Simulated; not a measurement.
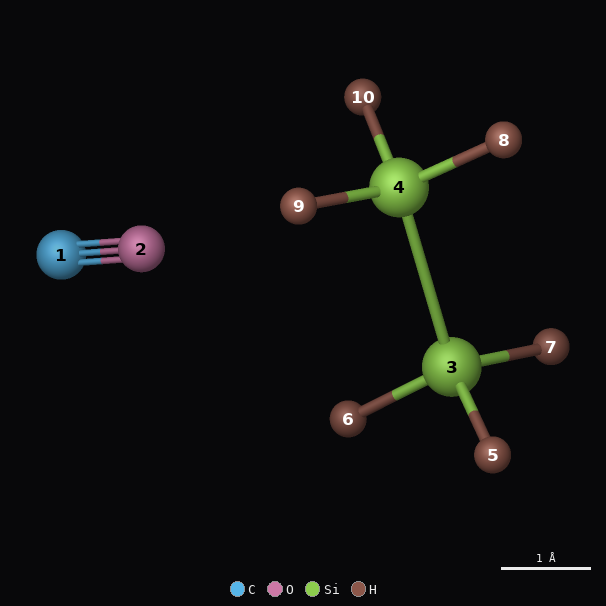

The atoms are numbered. The geometry was computed by an optimisation with PBE-D4/def2-SVP. No frequency run is at hand to confirm it as a minimum.

Give the bond lengths.

```tsv
bond	length (Å)	order
C1–O2	1.142	triple
Si3–Si4	2.352	single
Si3–H5	1.506	single
Si3–H6	1.505	single
Si3–H7	1.506	single
Si4–H8	1.506	single
Si4–H9	1.505	single
Si4–H10	1.505	single
```

Run time: the run behind this (10 atoms in its input) took 18 s (wall time) on 4 threads of Arm Neoverse V2. The host was shared, so the time is rough. The program was a development build.
